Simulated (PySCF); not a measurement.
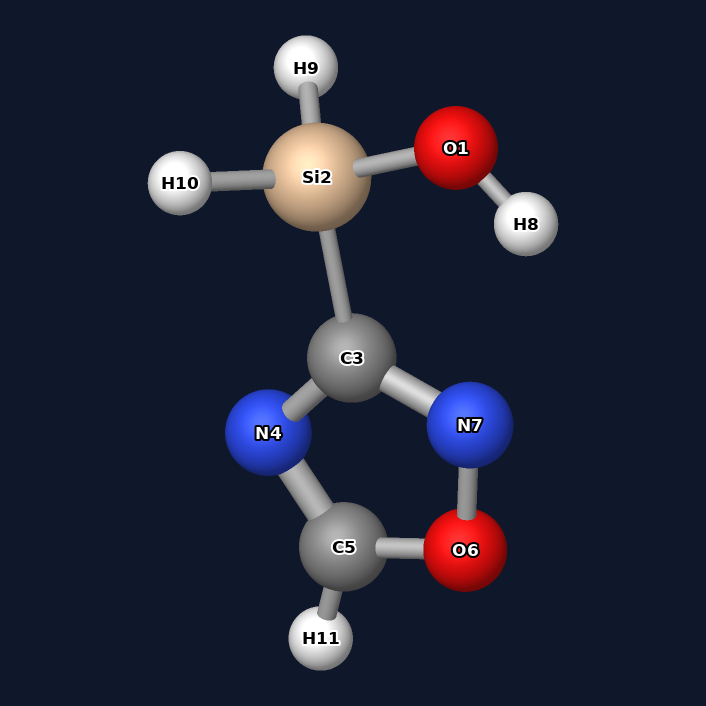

The thickness of each stick grows with its Mayer bond order. The computed structure is the end point of a PBE0-D3(BJ)/def2-SVP optimisation. No frequency run is at hand to confirm it as a minimum. Method: PBE0/6-31G (PySCF 2.14.0).

Which bond has the highest Mayer bond order?

Answer. N4–C5, 1.57, at a length of 1.291 Å.

List the Mayer bond orders of O1–Si2, O1–H8, Si2–C3, Si2–H9, C3–N4, C3–N7, N4–C5, C5–O6, C5–H11, O6–N7 (one bond of each equivalent set).

```tsv
bond	Mayer order	length (Å)
O1–Si2	0.85	1.658
O1–H8	0.75	0.966
Si2–C3	0.71	1.891
Si2–H9	0.88	1.488
C3–N4	1.15	1.377
C3–N7	1.49	1.308
N4–C5	1.57	1.291
C5–O6	0.97	1.328
C5–H11	0.89	1.090
O6–N7	0.88	1.369
```

Time and hardware: the PBE0/6-31G NMR shielding run behind this (11 atoms in its input) needed 16 s of wall time on one thread of Intel Xeon Platinum 8175M, with a peak memory of 0.48 GiB. The host was shared, so the time is rough.
